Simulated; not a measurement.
Run report: B$_{3}$N$_{3}$ (charge +1), single-point calculation

- system: B$_{3}$N$_{3}$, charge +1, multiplicity 2
- method: UKS PBE1PBE/def2-SVPD

The geometry comes from this level: PBE0-D4/def2-SVP.

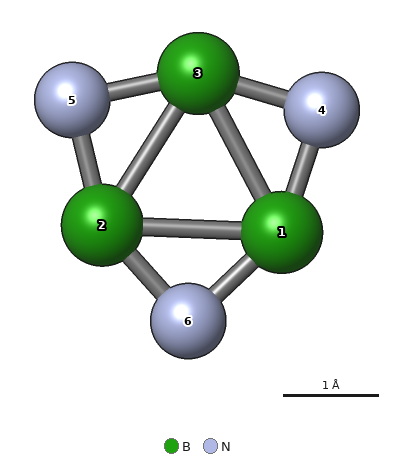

The input geometry (ball-and-stick view, seen on its broad side; atoms are numbered from 1 in the order of the input). Bond lengths as drawn: B–B 1.89 Å and B–N 1.36 Å.

**The input**
```yaml
crystal:
  periodic: [false, false, false]
  atoms:
    - {symbol: B, position_ang: [-0.553312, -0.938395, 0.054680]}
    - {symbol: B, position_ang: [-0.533520, 0.950653, 0.036862]}
    - {symbol: B, position_ang: [1.086838, -0.012259, -0.091546]}
    - {symbol: N, position_ang: [0.742242, -1.322572, -0.051280]}
    - {symbol: N, position_ang: [0.769791, 1.305534, -0.076075]}
    - {symbol: N, position_ang: [-1.512029, 0.017050, 0.127358]}
basis:
  gaussian: {orbitals: def2-SVPD}
total_charge: 1
magnetization: {spin_polarized: true, initial_magnetization: 1}
hamiltonian: {xc: {name: PBE1PBE}, pseudopotentials: {relativity: scalar}}
scf: {omitted_lower_state_checks: [starts]}
output: {forces: true}
```

Run as:
```bash
dft run in.yaml --threads 4 --pin off --events-out ev --progress --plain --max-ram 3916MiB
```

**Output**
```
Error: YAML parse error: error: line 14 column 19: hamiltonian.xc: no functional is named "PBE1PBE"; the names, which are not case-sensitive, are SVWN5, SPW92, PBE, PBE0, PBEsol, revPBE, revPBE0, RPBE, rPW86-PBE, HSE06, wPBEh, LC-wPBE, HISS, HF, BLYP, B3LYP, B3LYP5, BHLYP, CAM-B3LYP, r2SCAN, r2SCANh, r2SCAN0, r2SCAN50, B97, wB97, wB97X, wB97X-V, B97M-V, wB97M-V, B2PLYP, B2GP-PLYP, PBE0-DH, PBE-QIDH
  --> <input>:14:19
   |
12 | total_charge: 1
13 | magnetization: {spin_polarized: true, initial_magnetization: 1}
14 | hamiltonian: {xc: {name: PBE1PBE}, pseudopotentials: {relativity: scalar}}
   |                   ^ hamiltonian.xc: no functional is named "PBE1PBE"; the names, which are not case-sensitive, are SVWN5, SPW92, PBE, PBE0, PBEsol, revPBE, revPBE0, RPBE, rPW86-PBE, HSE06, wPBEh, LC-wPBE, HISS, HF, BLYP, B3LYP, B3LYP5, BHLYP, CAM-B3LYP, r2SCAN, r2SCANh, r2SCAN0, r2SCAN50, B97, wB97, wB97X, wB97X-V, B97M-V, wB97M-V, B2PLYP, B2GP-PLYP, PBE0-DH, PBE-QIDH
15 | scf: {omitted_lower_state_checks: [starts]}
16 | output: {forces: true}
   |
```

**Outcome**

| quantity | value |
| --- | --- |
| outcome | refused by the program |
| hardware | 4 threads of Arm Neoverse V1, 23 GiB of memory available, shared host |

**What went wrong**

The input was spoiled on purpose: method. The program refused the input: “YAML parse error: error: line 14 column 19: hamiltonian.xc: no functional is named "PBE1PBE" …”

The run behind this (6 atoms in its input) lasted 0.05 s of wall time on 4 threads of Arm Neoverse V1. The machine was shared with other jobs. The program was a development build.
